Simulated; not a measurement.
# Molecular dynamics, with input and output: AlNH6O (part 1 of 3)

The run: molecular dynamics of AlNH6O. Method and program: RKS B3LYP-D4/def2-TZVP.

It belongs to a series of runs on one base structure; here: dynamics from the highest image of the converged band.

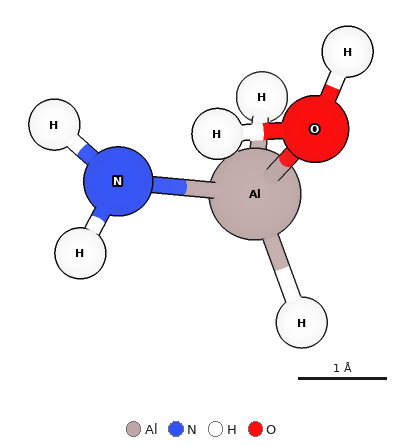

*The input geometry (ball-and-stick view, seen at a tilt). Sticks mark near contacts.*

Bond lengths as drawn: Al–H 1.58 to 1.59 Å, Al–N 1.91 Å, Al–O 1.93 Å, H–N 1.01 Å and H–O 0.96 to 1.14 Å.

The input
```yaml
crystal:
  periodic: [false, false, false]
  atoms:
    - { symbol: Al, position_ang: [-0.030106, 0.191989, 0.1599] }
    - { symbol: "N", position_ang: [-0.019484, 0.085229, 2.070294] }
    - { symbol: H, position_ang: [-0.768941, -0.392614, 2.554252] }
    - { symbol: H, position_ang: [0.840538, -0.086219, 2.575723] }
    - { symbol: H, position_ang: [1.383542, 0.013217, -0.520245] }
    - { symbol: H, position_ang: [-1.378533, -0.332623, -0.488584] }
    - { symbol: O, position_ang: [-0.282967, 2.029435, 0.688476] }
    - { symbol: H, position_ang: [-1.095585, 2.513701, 0.512858] }
    - { symbol: H, position_ang: [-0.274663, 1.454389, 1.667228] }
basis:
  gaussian: { orbitals: def2-TZVP }
hamiltonian:
  xc: b3lyp
  dispersion: d4
md:
  timestep: 0.5
  n_steps: 200
  ensemble: nve
  temperature: 300.0
  initial_velocities: maxwell_boltzmann
  seed: 7192
```

Hardware: 4 threads of Intel Xeon Gold (Sapphire Rapids), 64 GiB of memory available, shared host.

Launch command:
```bash
dft run input.yaml --threads 4 --pin off --max-ram 5120MiB --backend cpu --events-out ev --progress --plain --runs-dir out
```

The program's output
```
Engine: dft, x86_64-unknown-linux-gnu
Functional definition: B3LYP
  parameter a0 = 0.2
  parameter ax = 0.72
  parameter ac = 0.81
  exchange = (1 - a0 - ax)*slater_x + ax*b88_x + a0*exact_x
  correlation = (1 - ac)*vwn_rpa_c + ac*lyp_c
829 factors; their error is unknown
mean field evaluation 1: about -10225.2689 eV, gradient 7.8e1 eV
mean field evaluation 2: about -10206.3902 eV, gradient 1.2e2 eV
mean field evaluation 4: about -10235.6485 eV, gradient 1.8e0 eV
mean field evaluation 8: about -10235.6662 eV, gradient 3.2e-1 eV
mean field -10235.66628036 eV, -376.1537978194 hartree, gradient 2.7e-5 eV, S^2 0.000000; 0 other end points of the search recorded, 0 dependent functions left out
the calculation of the forces begins
reference -10235.66654125 eV, -376.1538074069 hartree; 17, 17 occupied and 118, 118 virtual orbitals, 829 factors
md step     0: t =     0.00 fs  T =   300.0 K  F+E_penalty+E_count = -10235.86645138 eV  E_kin = 0.271446 eV  conserved = -10235.59500538 eV  (25 SCF iters)
these checks for a lower state are left out or cut short: starts, cluster_reference, orbital_swaps, neighbouring_geometries, increment
829 factors; their error is unknown
mean field evaluation 16: about -10235.6506 eV, gradient 1.1e0 eV
mean field -10235.66289583 eV, -376.1536734403 hartree, gradient 1.8e-5 eV, S^2 0.000000; 0 other end points of the search recorded, 0 dependent functions left out
the calculation of the forces begins
reference -10235.66315683 eV, -376.1536830317 hartree; 17, 17 occupied and 118, 118 virtual orbitals, 829 factors
md step     1: t =     0.50 fs  T =   295.9 K  F+E_penalty+E_count = -10235.86264867 eV  E_kin = 0.267706 eV  conserved = -10235.59494312 eV  (29 SCF iters, 3 dispersion substeps)
[... from here on the SCF iterations and repeated set-up lines of each step are left out, up to the last step ...]
md step     2: t =     1.00 fs  T =   284.6 K  F+E_penalty+E_count = -10235.85228209 eV  E_kin = 0.257492 eV  conserved = -10235.59479048 eV  (30 SCF iters, 3 dispersion substeps)
md step     3: t =     1.50 fs  T =   268.7 K  F+E_penalty+E_count = -10235.83772077 eV  E_kin = 0.243115 eV  conserved = -10235.59460602 eV  (30 SCF iters, 3 dispersion substeps)
md step     4: t =     2.00 fs  T =   251.3 K  F+E_penalty+E_count = -10235.82184017 eV  E_kin = 0.227387 eV  conserved = -10235.59445320 eV  (30 SCF iters, 3 dispersion substeps)
md step     5: t =     2.50 fs  T =   235.0 K  F+E_penalty+E_count = -10235.80703707 eV  E_kin = 0.212664 eV  conserved = -10235.59437288 eV  (29 SCF iters, 3 dispersion substeps)
md step     6: t =     3.00 fs  T =   221.3 K  F+E_penalty+E_count = -10235.79458780 eV  E_kin = 0.200219 eV  conserved = -10235.59436904 eV  (29 SCF iters, 3 dispersion substeps)
md step     7: t =     3.50 fs  T =   210.2 K  F+E_penalty+E_count = -10235.78457390 eV  E_kin = 0.190160 eV  conserved = -10235.59441351 eV  (29 SCF iters, 3 dispersion substeps)
md step     8: t =     4.00 fs  T =   201.0 K  F+E_penalty+E_count = -10235.77630988 eV  E_kin = 0.181846 eV  conserved = -10235.59446383 eV  (29 SCF iters, 3 dispersion substeps)
md step     9: t =     4.50 fs  T =   192.9 K  F+E_penalty+E_count = -10235.76900643 eV  E_kin = 0.174525 eV  conserved = -10235.59448150 eV  (30 SCF iters, 3 dispersion substeps)
md step    10: t =     5.00 fs  T =   185.6 K  F+E_penalty+E_count = -10235.76237854 eV  E_kin = 0.167934 eV  conserved = -10235.59444460 eV  (29 SCF iters, 3 dispersion substeps)
md step    11: t =     5.50 fs  T =   179.7 K  F+E_penalty+E_count = -10235.75699117 eV  E_kin = 0.162636 eV  conserved = -10235.59435470 eV  (29 SCF iters, 3 dispersion substeps)
md step    12: t =     6.00 fs  T =   176.8 K  F+E_penalty+E_count = -10235.75423446 eV  E_kin = 0.159998 eV  conserved = -10235.59423688 eV  (29 SCF iters, 3 dispersion substeps)
md step    13: t =     6.50 fs  T =   178.8 K  F+E_penalty+E_count = -10235.75592260 eV  E_kin = 0.161789 eV  conserved = -10235.59413364 eV  (29 SCF iters, 3 dispersion substeps)
md step    14: t =     7.00 fs  T =   187.4 K  F+E_penalty+E_count = -10235.76363462 eV  E_kin = 0.169547 eV  conserved = -10235.59408717 eV  (29 SCF iters, 3 dispersion substeps)
md step    15: t =     7.50 fs  T =   203.3 K  F+E_penalty+E_count = -10235.77807477 eV  E_kin = 0.183958 eV  conserved = -10235.59411671 eV  (29 SCF iters, 3 dispersion substeps)
md step    16: t =     8.00 fs  T =   226.1 K  F+E_penalty+E_count = -10235.79879753 eV  E_kin = 0.204593 eV  conserved = -10235.59420438 eV  (29 SCF iters, 3 dispersion substeps)
md step    17: t =     8.50 fs  T =   254.4 K  F+E_penalty+E_count = -10235.82450279 eV  E_kin = 0.230199 eV  conserved = -10235.59430333 eV  (26 SCF iters, 3 dispersion substeps)
md step    18: t =     9.00 fs  T =   286.7 K  F+E_penalty+E_count = -10235.85377182 eV  E_kin = 0.259404 eV  conserved = -10235.59436793 eV  (29 SCF iters, 3 dispersion substeps)
md step    19: t =     9.50 fs  T =   322.1 K  F+E_penalty+E_count = -10235.88578713 eV  E_kin = 0.291398 eV  conserved = -10235.59438907 eV  (29 SCF iters, 3 dispersion substeps)
md step    20: t =    10.00 fs  T =   360.4 K  F+E_penalty+E_count = -10235.92050778 eV  E_kin = 0.326095 eV  conserved = -10235.59441256 eV  (29 SCF iters, 3 dispersion substeps)
md step    21: t =    10.50 fs  T =   401.7 K  F+E_penalty+E_count = -10235.95803372 eV  E_kin = 0.363508 eV  conserved = -10235.59452540 eV  (29 SCF iters, 3 dispersion substeps)
md step    22: t =    11.00 fs  T =   444.9 K  F+E_penalty+E_count = -10235.99736953 eV  E_kin = 0.402558 eV  conserved = -10235.59481180 eV  (29 SCF iters, 3 dispersion substeps)
md step    23: t =    11.50 fs  T =   486.3 K  F+E_penalty+E_count = -10236.03525799 eV  E_kin = 0.439973 eV  conserved = -10235.59528491 eV  (29 SCF iters, 3 dispersion substeps)
md step    24: t =    12.00 fs  T =   519.7 K  F+E_penalty+E_count = -10236.06607927 eV  E_kin = 0.470264 eV  conserved = -10235.59581532 eV  (29 SCF iters, 3 dispersion substeps)
md step    25: t =    12.50 fs  T =   539.0 K  F+E_penalty+E_count = -10236.08382840 eV  E_kin = 0.487727 eV  conserved = -10235.59610163 eV  (29 SCF iters, 3 dispersion substeps)
md step    26: t =    13.00 fs  T =   542.2 K  F+E_penalty+E_count = -10236.08642717 eV  E_kin = 0.490632 eV  conserved = -10235.59579522 eV  (29 SCF iters, 3 dispersion substeps)
md step    27: t =    13.50 fs  T =   536.6 K  F+E_penalty+E_count = -10236.08034857 eV  E_kin = 0.485501 eV  conserved = -10235.59484794 eV  (29 SCF iters, 3 dispersion substeps)
md step    28: t =    14.00 fs  T =   538.0 K  F+E_penalty+E_count = -10236.08062231 eV  E_kin = 0.486792 eV  conserved = -10235.59382985 eV  (29 SCF iters, 3 dispersion substeps)
md step    29: t =    14.50 fs  T =   562.2 K  F+E_penalty+E_count = -10236.10232333 eV  E_kin = 0.508697 eV  conserved = -10235.59362591 eV  (29 SCF iters, 3 dispersion substeps)
md step    30: t =    15.00 fs  T =   612.0 K  F+E_penalty+E_count = -10236.14829096 eV  E_kin = 0.553762 eV  conserved = -10235.59452929 eV  (29 SCF iters, 3 dispersion substeps)
md step    31: t =    15.50 fs  T =   673.5 K  F+E_penalty+E_count = -10236.20527743 eV  E_kin = 0.609399 eV  conserved = -10235.59587796 eV  (29 SCF iters, 3 dispersion substeps)
md step    32: t =    16.00 fs  T =   725.5 K  F+E_penalty+E_count = -10236.25322396 eV  E_kin = 0.656442 eV  conserved = -10235.59678165 eV  (29 SCF iters, 3 dispersion substeps)
md step    33: t =    16.50 fs  T =   752.8 K  F+E_penalty+E_count = -10236.27803960 eV  E_kin = 0.681145 eV  conserved = -10235.59689457 eV  (29 SCF iters, 3 dispersion substeps)
md step    34: t =    17.00 fs  T =   752.3 K  F+E_penalty+E_count = -10236.27714750 eV  E_kin = 0.680730 eV  conserved = -10235.59641752 eV  (29 SCF iters, 3 dispersion substeps)
md step    35: t =    17.50 fs  T =   731.0 K  F+E_penalty+E_count = -10236.25710721 eV  E_kin = 0.661406 eV  conserved = -10235.59570097 eV  (26 SCF iters, 3 dispersion substeps)
md step    36: t =    18.00 fs  T =   700.3 K  F+E_penalty+E_count = -10236.22859658 eV  E_kin = 0.633605 eV  conserved = -10235.59499118 eV  (29 SCF iters, 3 dispersion substeps)
md step    37: t =    18.50 fs  T =   672.1 K  F+E_penalty+E_count = -10236.20257375 eV  E_kin = 0.608167 eV  conserved = -10235.59440681 eV  (29 SCF iters, 3 dispersion substeps)
md step    38: t =    19.00 fs  T =   656.7 K  F+E_penalty+E_count = -10236.18823728 eV  E_kin = 0.594233 eV  conserved = -10235.59400478 eV  (29 SCF iters, 3 dispersion substeps)
md step    39: t =    19.50 fs  T =   661.1 K  F+E_penalty+E_count = -10236.19196512 eV  E_kin = 0.598135 eV  conserved = -10235.59383038 eV  (29 SCF iters, 3 dispersion substeps)
md step    40: t =    20.00 fs  T =   688.1 K  F+E_penalty+E_count = -10236.21651720 eV  E_kin = 0.622585 eV  conserved = -10235.59393204 eV  (29 SCF iters, 3 dispersion substeps)
md step    41: t =    20.50 fs  T =   736.0 K  F+E_penalty+E_count = -10236.26027820 eV  E_kin = 0.665925 eV  conserved = -10235.59435349 eV  (29 SCF iters, 3 dispersion substeps)
md step    42: t =    21.00 fs  T =   797.5 K  F+E_penalty+E_count = -10236.31667752 eV  E_kin = 0.721571 eV  conserved = -10235.59510617 eV  (29 SCF iters, 3 dispersion substeps)
md step    43: t =    21.50 fs  T =   860.0 K  F+E_penalty+E_count = -10236.37425081 eV  E_kin = 0.778143 eV  conserved = -10235.59610744 eV  (29 SCF iters, 3 dispersion substeps)
md step    44: t =    22.00 fs  T =   907.6 K  F+E_penalty+E_count = -10236.41829849 eV  E_kin = 0.821215 eV  conserved = -10235.59708374 eV  (29 SCF iters, 3 dispersion substeps)
md step    45: t =    22.50 fs  T =   926.1 K  F+E_penalty+E_count = -10236.43546722 eV  E_kin = 0.837948 eV  conserved = -10235.59751886 eV  (29 SCF iters, 3 dispersion substeps)
md step    46: t =    23.00 fs  T =   911.5 K  F+E_penalty+E_count = -10236.42161986 eV  E_kin = 0.824764 eV  conserved = -10235.59685613 eV  (29 SCF iters, 3 dispersion substeps)
md step    47: t =    23.50 fs  T =   877.9 K  F+E_penalty+E_count = -10236.38941955 eV  E_kin = 0.794307 eV  conserved = -10235.59511285 eV  (29 SCF iters, 3 dispersion substeps)
md step    48: t =    24.00 fs  T =   854.6 K  F+E_penalty+E_count = -10236.36667573 eV  E_kin = 0.773266 eV  conserved = -10235.59340955 eV  (29 SCF iters, 3 dispersion substeps)
md step    49: t =    24.50 fs  T =   868.5 K  F+E_penalty+E_count = -10236.37913532 eV  E_kin = 0.785875 eV  conserved = -10235.59326011 eV  (29 SCF iters, 3 dispersion substeps)
md step    50: t =    25.00 fs  T =   921.7 K  F+E_penalty+E_count = -10236.42888593 eV  E_kin = 0.834007 eV  conserved = -10235.59487904 eV  (29 SCF iters, 3 dispersion substeps)
md step    51: t =    25.50 fs  T =   988.6 K  F+E_penalty+E_count = -10236.49143559 eV  E_kin = 0.894545 eV  conserved = -10235.59689066 eV  (29 SCF iters, 3 dispersion substeps)
md step    52: t =    26.00 fs  T =  1035.9 K  F+E_penalty+E_count = -10236.53525402 eV  E_kin = 0.937326 eV  conserved = -10235.59792754 eV  (29 SCF iters, 3 dispersion substeps)
md step    53: t =    26.50 fs  T =  1043.8 K  F+E_penalty+E_count = -10236.54222693 eV  E_kin = 0.944488 eV  conserved = -10235.59773908 eV  (26 SCF iters, 3 dispersion substeps)
md step    54: t =    27.00 fs  T =  1012.2 K  F+E_penalty+E_count = -10236.51272378 eV  E_kin = 0.915876 eV  conserved = -10235.59684759 eV  (29 SCF iters, 3 dispersion substeps)
md step    55: t =    27.50 fs  T =   953.7 K  F+E_penalty+E_count = -10236.45876520 eV  E_kin = 0.862938 eV  conserved = -10235.59582731 eV  (29 SCF iters, 3 dispersion substeps)
md step    56: t =    28.00 fs  T =   884.7 K  F+E_penalty+E_count = -10236.39544373 eV  E_kin = 0.800457 eV  conserved = -10235.59498704 eV  (30 SCF iters, 3 dispersion substeps)
md step    57: t =    28.50 fs  T =   819.4 K  F+E_penalty+E_count = -10236.33581168 eV  E_kin = 0.741406 eV  conserved = -10235.59440575 eV  (30 SCF iters, 3 dispersion substeps)
md step    58: t =    29.00 fs  T =   768.3 K  F+E_penalty+E_count = -10236.28919916 eV  E_kin = 0.695130 eV  conserved = -10235.59406958 eV  (30 SCF iters, 3 dispersion substeps)
md step    59: t =    29.50 fs  T =   737.3 K  F+E_penalty+E_count = -10236.26109939 eV  E_kin = 0.667125 eV  conserved = -10235.59397437 eV  (30 SCF iters, 3 dispersion substeps)
md step    60: t =    30.00 fs  T =   728.2 K  F+E_penalty+E_count = -10236.25309114 eV  E_kin = 0.658929 eV  conserved = -10235.59416210 eV  (29 SCF iters, 3 dispersion substeps)
md step    61: t =    30.50 fs  T =   737.8 K  F+E_penalty+E_count = -10236.26223340 eV  E_kin = 0.667539 eV  conserved = -10235.59469425 eV  (29 SCF iters, 3 dispersion substeps)
md step    62: t =    31.00 fs  T =   756.8 K  F+E_penalty+E_count = -10236.28034572 eV  E_kin = 0.684779 eV  conserved = -10235.59556675 eV  (29 SCF iters, 3 dispersion substeps)
md step    63: t =    31.50 fs  T =   771.3 K  F+E_penalty+E_count = -10236.29447221 eV  E_kin = 0.697892 eV  conserved = -10235.59658022 eV  (29 SCF iters, 3 dispersion substeps)
md step    64: t =    32.00 fs  T =   766.1 K  F+E_penalty+E_count = -10236.29039846 eV  E_kin = 0.693159 eV  conserved = -10235.59723958 eV  (29 SCF iters, 3 dispersion substeps)
md step    65: t =    32.50 fs  T =   733.2 K  F+E_penalty+E_count = -10236.26034057 eV  E_kin = 0.663442 eV  conserved = -10235.59689842 eV  (29 SCF iters, 3 dispersion substeps)
md step    66: t =    33.00 fs  T =   681.5 K  F+E_penalty+E_count = -10236.21203006 eV  E_kin = 0.616662 eV  conserved = -10235.59536848 eV  (30 SCF iters, 3 dispersion substeps)
md step    67: t =    33.50 fs  T =   637.2 K  F+E_penalty+E_count = -10236.17012108 eV  E_kin = 0.576525 eV  conserved = -10235.59359617 eV  (30 SCF iters, 3 dispersion substeps)
md step    68: t =    34.00 fs  T =   628.0 K  F+E_penalty+E_count = -10236.16139416 eV  E_kin = 0.568243 eV  conserved = -10235.59315069 eV  (29 SCF iters, 3 dispersion substeps)
md step    69: t =    34.50 fs  T =   660.8 K  F+E_penalty+E_count = -10236.19235022 eV  E_kin = 0.597896 eV  conserved = -10235.59445376 eV  (30 SCF iters, 3 dispersion substeps)
md step    70: t =    35.00 fs  T =   715.2 K  F+E_penalty+E_count = -10236.24338337 eV  E_kin = 0.647148 eV  conserved = -10235.59623525 eV  (29 SCF iters, 3 dispersion substeps)
md step    71: t =    35.50 fs  T =   762.0 K  F+E_penalty+E_count = -10236.28662750 eV  E_kin = 0.689492 eV  conserved = -10235.59713550 eV  (26 SCF iters, 3 dispersion substeps)
md step    72: t =    36.00 fs  T =   783.7 K  F+E_penalty+E_count = -10236.30607844 eV  E_kin = 0.709134 eV  conserved = -10235.59694401 eV  (30 SCF iters, 3 dispersion substeps)
md step    73: t =    36.50 fs  T =   780.1 K  F+E_penalty+E_count = -10236.30208941 eV  E_kin = 0.705874 eV  conserved = -10235.59621563 eV  (29 SCF iters, 3 dispersion substeps)
md step    74: t =    37.00 fs  T =   761.1 K  F+E_penalty+E_count = -10236.28414771 eV  E_kin = 0.688686 eV  conserved = -10235.59546158 eV  (29 SCF iters, 3 dispersion substeps)
md step    75: t =    37.50 fs  T =   738.7 K  F+E_penalty+E_count = -10236.26323314 eV  E_kin = 0.668370 eV  conserved = -10235.59486363 eV  (29 SCF iters, 3 dispersion substeps)
md step    76: t =    38.00 fs  T =   723.0 K  F+E_penalty+E_count = -10236.24857103 eV  E_kin = 0.654161 eV  conserved = -10235.59441011 eV  (29 SCF iters, 3 dispersion substeps)
md step    77: t =    38.50 fs  T =   722.0 K  F+E_penalty+E_count = -10236.24733069 eV  E_kin = 0.653245 eV  conserved = -10235.59408602 eV  (29 SCF iters, 3 dispersion substeps)
md step    78: t =    39.00 fs  T =   741.2 K  F+E_penalty+E_count = -10236.26459700 eV  E_kin = 0.670648 eV  conserved = -10235.59394937 eV  (29 SCF iters, 3 dispersion substeps)
md step    79: t =    39.50 fs  T =   782.8 K  F+E_penalty+E_count = -10236.30240556 eV  E_kin = 0.708298 eV  conserved = -10235.59410754 eV  (29 SCF iters, 3 dispersion substeps)
md step    80: t =    40.00 fs  T =   843.8 K  F+E_penalty+E_count = -10236.35814356 eV  E_kin = 0.763498 eV  conserved = -10235.59464579 eV  (29 SCF iters, 3 dispersion substeps)
md step    81: t =    40.50 fs  T =   915.0 K  F+E_penalty+E_count = -10236.42341097 eV  E_kin = 0.827876 eV  conserved = -10235.59553485 eV  (29 SCF iters, 3 dispersion substeps)
md step    82: t =    41.00 fs  T =   981.7 K  F+E_penalty+E_count = -10236.48476205 eV  E_kin = 0.888227 eV  conserved = -10235.59653483 eV  (29 SCF iters, 3 dispersion substeps)
md step    83: t =    41.50 fs  T =  1028.4 K  F+E_penalty+E_count = -10236.52768600 eV  E_kin = 0.930522 eV  conserved = -10235.59716408 eV  (29 SCF iters, 3 dispersion substeps)
md step    84: t =    42.00 fs  T =  1046.7 K  F+E_penalty+E_count = -10236.54396531 eV  E_kin = 0.947069 eV  conserved = -10235.59689661 eV  (29 SCF iters, 3 dispersion substeps)
md step    85: t =    42.50 fs  T =  1042.6 K  F+E_penalty+E_count = -10236.53904953 eV  E_kin = 0.943368 eV  conserved = -10235.59568108 eV  (29 SCF iters, 3 dispersion substeps)
md step    86: t =    43.00 fs  T =  1036.2 K  F+E_penalty+E_count = -10236.53190293 eV  E_kin = 0.937550 eV  conserved = -10235.59435255 eV  (29 SCF iters, 3 dispersion substeps)
md step    87: t =    43.50 fs  T =  1048.0 K  F+E_penalty+E_count = -10236.54232726 eV  E_kin = 0.948250 eV  conserved = -10235.59407701 eV  (29 SCF iters, 3 dispersion substeps)
md step    88: t =    44.00 fs  T =  1082.3 K  F+E_penalty+E_count = -10236.57434295 eV  E_kin = 0.979262 eV  conserved = -10235.59508106 eV  (29 SCF iters, 3 dispersion substeps)
md step    89: t =    44.50 fs  T =  1123.4 K  F+E_penalty+E_count = -10236.61294231 eV  E_kin = 1.016517 eV  conserved = -10235.59642543 eV  (26 SCF iters, 3 dispersion substeps)
md step    90: t =    45.00 fs  T =  1149.5 K  F+E_penalty+E_count = -10236.63724249 eV  E_kin = 1.040079 eV  conserved = -10235.59716353 eV  (29 SCF iters, 3 dispersion substeps)
md step    91: t =    45.50 fs  T =  1146.5 K  F+E_penalty+E_count = -10236.63452182 eV  E_kin = 1.037384 eV  conserved = -10235.59713775 eV  (29 SCF iters, 3 dispersion substeps)
md step    92: t =    46.00 fs  T =  1112.8 K  F+E_penalty+E_count = -10236.60353877 eV  E_kin = 1.006852 eV  conserved = -10235.59668671 eV  (29 SCF iters, 3 dispersion substeps)
md step    93: t =    46.50 fs  T =  1054.5 K  F+E_penalty+E_count = -10236.55022922 eV  E_kin = 0.954120 eV  conserved = -10235.59610900 eV  (29 SCF iters, 3 dispersion substeps)
md step    94: t =    47.00 fs  T =   981.1 K  F+E_penalty+E_count = -10236.48324193 eV  E_kin = 0.887736 eV  conserved = -10235.59550601 eV  (29 SCF iters, 3 dispersion substeps)
md step    95: t =    47.50 fs  T =   903.1 K  F+E_penalty+E_count = -10236.41204200 eV  E_kin = 0.817144 eV  conserved = -10235.59489785 eV  (29 SCF iters, 3 dispersion substeps)
md step    96: t =    48.00 fs  T =   831.0 K  F+E_penalty+E_count = -10236.34626143 eV  E_kin = 0.751919 eV  conserved = -10235.59434247 eV  (29 SCF iters, 3 dispersion substeps)
md step    97: t =    48.50 fs  T =   774.4 K  F+E_penalty+E_count = -10236.29463009 eV  E_kin = 0.700673 eV  conserved = -10235.59395663 eV  (29 SCF iters, 3 dispersion substeps)
md step    98: t =    49.00 fs  T =   739.6 K  F+E_penalty+E_count = -10236.26311968 eV  E_kin = 0.669245 eV  conserved = -10235.59387422 eV  (29 SCF iters, 3 dispersion substeps)
md step    99: t =    49.50 fs  T =   728.0 K  F+E_penalty+E_count = -10236.25290643 eV  E_kin = 0.658720 eV  conserved = -10235.59418680 eV  (29 SCF iters, 3 dispersion substeps)
md step   100: t =    50.00 fs  T =   734.1 K  F+E_penalty+E_count = -10236.25908424 eV  E_kin = 0.664204 eV  conserved = -10235.59488010 eV  (29 SCF iters, 3 dispersion substeps)
md step   101: t =    50.50 fs  T =   746.4 K  F+E_penalty+E_count = -10236.27112598 eV  E_kin = 0.675358 eV  conserved = -10235.59576779 eV  (29 SCF iters, 3 dispersion substeps)
md step   102: t =    51.00 fs  T =   751.1 K  F+E_penalty+E_count = -10236.27604199 eV  E_kin = 0.679582 eV  conserved = -10235.59646002 eV  (29 SCF iters, 3 dispersion substeps)
```

Timing: the B3LYP-D4/def2-TZVP dynamics run behind this (9 atoms in its input) needed 2.4 min on 4 threads of Intel Xeon Gold 6455B (Sapphire Rapids). The machine was shared, and the program was a development build.
